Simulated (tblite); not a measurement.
Frequency calculation, with input and output: C10H30S5Si5

The run: frequency calculation of C10H30S5Si5, SMILES C[Si]1(C)S[Si](C)(C)S[Si](C)(C)S[Si](C)(C)S[Si](C)(C)S1. Method and program: GFN2-xTB harmonic vibrations, gas phase (tblite 0.8.0).

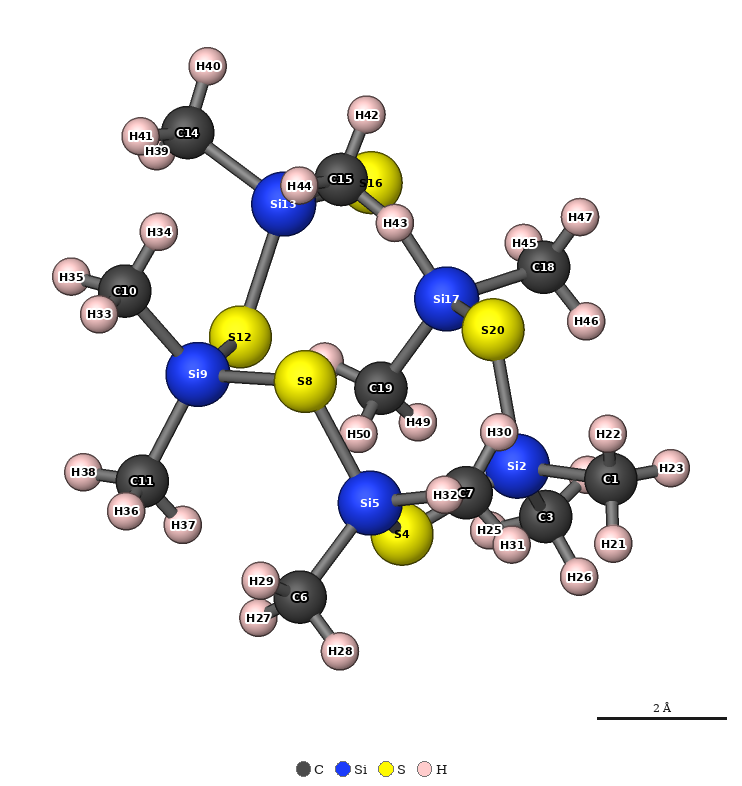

**Figure 1.** The structure as given in the input (ball-and-stick view, seen at a tilt; atoms are numbered from 1 in the order of the input).

Input:
```
{"job": {"kind": "ir", "xc": "GFN2-xTB", "basis": "xTB"}, "charge": 0, "multiplicity": 1}
C     -3.939981     1.013804     1.085933
Si    -2.779287     0.036933    -0.057238
C     -3.806913    -1.035673    -1.236390
S     -1.603820     1.279434    -1.395417
Si    -0.600350     2.842539    -0.268762
C     -0.238835     4.146675    -1.601687
C     -1.632811     3.586655     1.135572
S      1.202849     2.213569     0.752551
Si     2.476320     1.151865    -0.652922
C      4.202480     1.278090     0.125883
C      2.417868     1.871064    -2.405569
S      1.839589    -0.896951    -0.880045
Si     2.236248    -1.889330     1.022870
C      3.995239    -2.598418     0.940383
C      1.907689    -0.791018     2.532624
S      0.925644    -3.616201     1.106422
Si    -0.962876    -2.946442     0.282605
C     -2.224146    -4.242246     0.858164
C     -0.848478    -2.804996    -1.608353
S     -1.477816    -1.068101     1.269102
H     -4.365908     1.874848     0.580546
H     -3.430631     1.356311     1.979909
H     -4.760083     0.376417     1.402156
H     -4.171213    -1.927181    -0.736375
H     -3.237639    -1.337272    -2.107827
H     -4.666800    -0.474059    -1.586937
H      0.041760     3.691115    -2.545107
H     -1.124719     4.747348    -1.781294
H      0.558418     4.813988    -1.290823
H     -1.668361     2.927474     1.996427
H     -2.648143     3.798774     0.818210
H     -1.181997     4.519362     1.458614
H      4.541144     2.308653     0.134031
H      4.203456     0.926788     1.152626
H      4.923219     0.691401    -0.434122
H      2.580120     2.944240    -2.399624
H      1.459512     1.668822    -2.874360
H      3.188315     1.418546    -3.021608
H      4.127456    -3.191220     0.040265
H      4.186352    -3.243227     1.791046
H      4.742022    -1.811200     0.936738
H      2.028509    -1.366705     3.445547
H      0.890799    -0.408507     2.515453
H      2.576645     0.062473     2.575589
H     -1.941647    -5.228276     0.506568
H     -3.219129    -4.021276     0.485105
H     -2.272575    -4.278577     1.941885
H      0.026807    -3.337779    -1.967024
H     -1.722369    -3.236370    -2.087070
H     -0.748651    -1.772699    -1.930139
```

The first line tells a small driver script what to run in tblite; the rest is the geometry in Å.

Run on 2 CPU threads, shared host.

Launch command:
```bash
OMP_NUM_THREADS=2 python <driver script> task.json out
```

The program's output:
```
mode    cm-1     km/mol
  1     -11.8      0.61
  2      27.0      0.69
  3      31.9      0.41
  4      47.9      0.28
  5      59.4      2.19
  6      64.4      1.91
  7      72.0      1.08
  8      74.9      1.12
  9      80.8      0.69
 10      83.2      1.73
 11      83.6      0.14
 12      86.3      0.43
 13      90.4      1.85
 14      95.7      2.47
 15     103.0      0.40
 16     105.3      0.28
 17     109.0      0.25
 18     112.2      0.04
 19     113.8      0.25
 20     123.1      1.16
 21     124.2      0.08
 22     131.3      4.42
 23     138.2      4.58
 24     141.3      0.68
 25     149.1      3.47
 26     152.2      6.48
 27     156.9      5.91
 28     157.8      3.56
 29     161.4      1.44
 30     166.0      4.69
 31     168.3      1.02
 32     173.0      3.17
 33     175.7      2.03
 34     183.2     11.24
 35     186.7     17.10
 36     187.7     11.21
 37     192.0     55.29
 38     197.0      7.71
 39     198.0      7.33
 40     211.3      1.11
 41     219.6      6.20
 42     229.3      0.62
 43     232.6      7.61
 44     234.7      5.55
 45     382.4      9.24
 46     396.5     44.19
 47     398.8     43.89
 48     413.4     37.38
 49     430.7     35.29
 50     433.1     13.31
 51     486.2    230.75
 52     490.1    340.41
 53     504.6      9.83
 54     512.1     61.84
 55     700.6     22.36
 56     703.1     19.33
 57     705.6     30.55
 58     707.7     63.24
 59     712.7     41.62
 60     754.2      2.97
 61     756.9      3.17
 62     758.2     11.38
 63     758.5      6.59
 64     760.1     13.49
 65     795.6      0.08
 66     795.8      3.40
 67     796.7      9.27
 68     798.1      2.42
 69     798.6      4.56
 70     810.6      3.35
 71     817.9      6.91
 72     819.1     29.92
 73     821.9      5.59
 74     824.2     29.93
 75     831.5     41.60
 76     835.0    146.88
 77     837.7    544.56
 78     838.3    541.98
 79     844.0    242.81
 80     845.9    189.03
 81     847.5     86.37
 82     852.1     62.23
 83     856.0    108.14
 84     857.9    187.08
 85    1359.5      1.08
 86    1361.7      8.11
 87    1362.7     24.32
 88    1363.2     24.01
 89    1363.8      1.58
 90    1366.4     46.33
 91    1367.0     40.04
 92    1368.2     35.48
 93    1369.5     22.15
 94    1371.2     38.51
 95    1453.0      1.24
 96    1457.5      0.36
 97    1458.9      2.36
 98    1459.6      1.77
 99    1461.5      1.80
100    1464.8      1.63
101    1465.6      1.28
102    1466.5      1.04
103    1467.3      0.65
104    1467.7      0.12
105    1468.3      0.62
106    1469.9      0.76
107    1473.6      1.77
108    1475.8      0.69
109    1475.9      0.46
110    1476.3      3.61
111    1478.2      2.56
112    1482.1      0.08
113    1482.7      2.76
114    1484.2      0.98
115    3034.4      6.02
116    3038.3      7.49
117    3039.6     13.53
118    3040.0     19.59
119    3040.6     12.97
120    3041.0     26.43
121    3042.0      3.09
122    3044.0     35.97
123    3044.3      0.39
124    3044.4     14.43
125    3045.3      5.71
126    3045.6     12.57
127    3045.9      2.01
128    3046.1      6.35
129    3046.5      7.91
130    3047.2     38.39
131    3047.7     23.84
132    3048.7     13.07
133    3048.8     17.07
134    3050.0     24.91
135    3050.1     13.37
136    3050.8     10.71
137    3050.9      9.41
138    3052.9     20.38
139    3053.9     15.09
140    3058.1     15.31
141    3058.6     23.57
142    3058.7      9.51
143    3059.6     28.27
144    3068.1     11.83
```

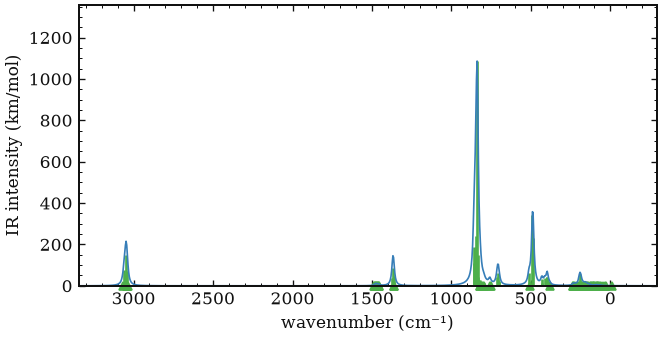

**Figure 2.** Harmonic infrared spectrum, unscaled: sticks (degenerate modes added up, dark ones marked on the axis) with a Lorentzian envelope of 16 cm⁻¹ full width, scaled to the tallest stick; imaginary modes are drawn at negative wavenumbers. 144 modes from 12i to 3068 cm⁻¹, 1 imaginary beyond 8i (12i cm⁻¹): not a clean minimum; so soft a mode can be a shallow saddle, an incomplete relaxation or noise of the force constants. The strongest line is at 838 cm⁻¹ (1087 km/mol).

Results in brief:

| quantity | value |
| --- | --- |
| outcome | converged |
| total energy | −1681.8450 eV |
| zero-point energy | 241.0340 kcal/mol |
| wall time | 15 s (CPU time 20 s) |
| peak memory | 0.18 GiB |

Hardware: 2 threads of Arm Neoverse V1. The machine was shared with other jobs.
